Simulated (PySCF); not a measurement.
## Atomic calculation for Pa

- system: Pa, configuration 1s2 2s2 2p6 3s2 3p6 3d10 4s2 4p6 4d10 4f14 5s2 5p6 5d10 5f1 6s2 6p6 6d2 7s2, multiplicity 4.
- method: unrestricted PBE0, cc-pVDZ-X2C, spin-free X2C-1e, Gaussian nucleus (PySCF)

## Results in brief

```tsv
quantity	value
outcome	converged
total energy	−27210.2590 hartree
⟨S²⟩	3.755
⟨L²⟩	24.05
SCF iterations	8
hardware	1 CPU thread, shared host
CPU time	7.5 s (integrals apart)
```

## Notes

This is not the ground configuration of the species. ⟨L²⟩ departs from that of the intended term, so the determinant mixes terms.

## Input
```python
from pyscf import gto, scf, dft, mp, cc
import basis_set_exchange as bse
mol = gto.M(atom="Pa 0 0 0", charge=0, spin=3, symmetry="D2h",
            basis=gto.basis.parse(bse.get_basis("cc-pVDZ-X2C", elements=["Pa"], fmt="nwchem")),
            nucmod="G")
mf = dft.UKS(mol, xc="PBE0").sfx2c1e()
mf.irrep_nelec = {'Ag': (14, 13), 'B1g': (4, 3), 'B2g': (3, 3), 'B3g': (3, 3), 'Au': (1, 1), 'B1u': (8, 7), 'B2u': (7, 7), 'B3u': (7, 7)}
mf.kernel()
```

The script is an equivalent of what the driver set up; the driver started from orbitals of its own, so the log can be shorter than this script's would be, and it computed the properties (radii, ⟨L²⟩, response) afterwards. It held the occupations shell by shell, which the script's counts by irreducible representation don't always enforce.

## Log (extracts)
```
damping factor = 0
level_shift factor = 0
DIIS = <class 'pyscf.scf.diis.CDIIS'>
diis_start_cycle = 1
diis_space = 10
diis_damp = 0
SCF conv_tol = 1e-09
SCF conv_tol_grad = None
number electrons alpha = 47  beta = 44
XC functionals = PBE0
    C. Adamo and V. Barone.,  J. Chem. Phys. 110, 6158 (1999)
    M. Ernzerhof and G. E. Scuseria.,  J. Chem. Phys. 110, 5029 (1999)
cycle= 1 E= -27210.2581512657  delta_E= -0.0114  |g|= 0.0422  |ddm|= 0.749
cycle= 2 E= -27210.2586985097  delta_E= -0.000547  |g|= 0.0294  |ddm|= 0.157
cycle= 3 E= -27210.2589901437  delta_E= -0.000292  |g|= 0.0048  |ddm|= 0.0941
cycle= 4 E= -27210.2589996988  delta_E= -9.56e-06  |g|= 0.000658  |ddm|= 0.0193
cycle= 5 E= -27210.2590020819  delta_E= -2.38e-06  |g|= 0.000206  |ddm|= 0.0119
cycle= 6 E= -27210.2590024937  delta_E= -4.12e-07  |g|= 4.93e-05  |ddm|= 0.00387
cycle= 7 E= -27210.2590025094  delta_E= -1.57e-08  |g|= 4.82e-06  |ddm|= 0.000916
cycle= 8 E= -27210.2590025094  delta_E= -5.46e-11  |g|= 9.58e-07  |ddm|= 0.000113
converged SCF energy = -27210.2590025094  <S^2> = 3.7548595  2S+1 = 4.002429
```

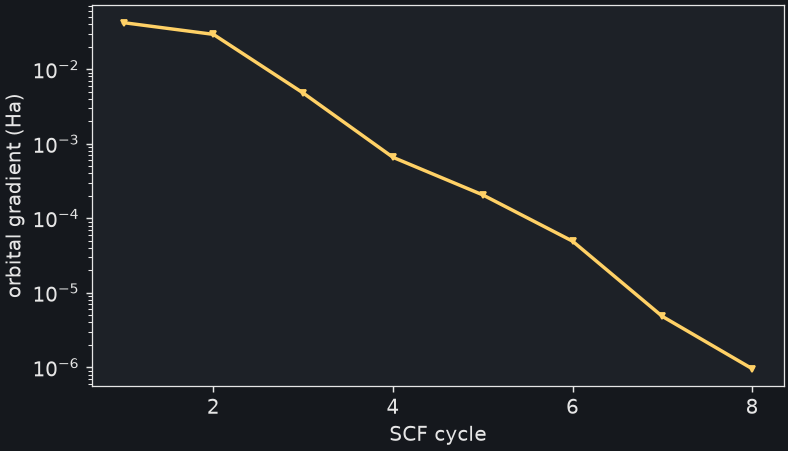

Convergence: orbital gradient against the SCF cycle. The residual falls at every step. It goes from 0.042 to 9.6×10⁻⁷ in 8 steps.

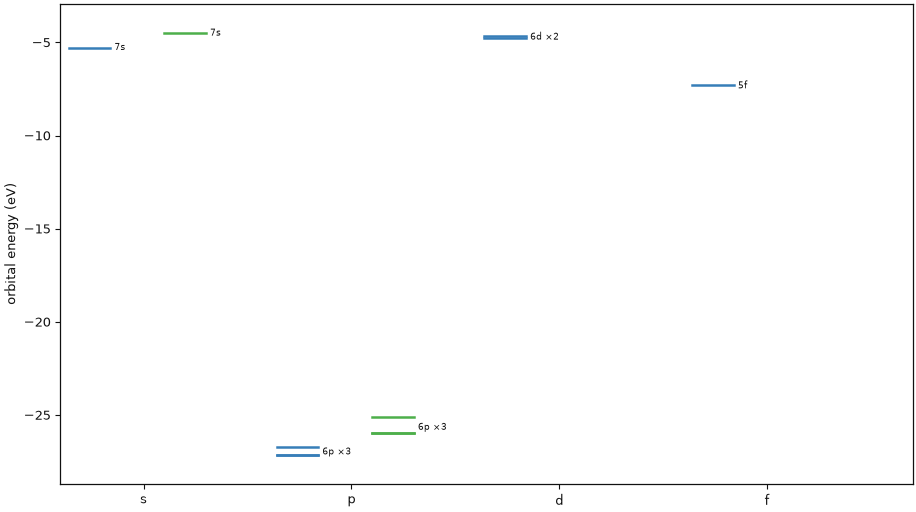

Orbital energies of the mean field, from the top down to −27.1 eV, by angular momentum, α spin at the left of each column and β at the right; ×n counts the orbitals under one label. The highest filled orbital is 7s β at −4.51 eV, the lowest empty one f α at −3.47 eV.
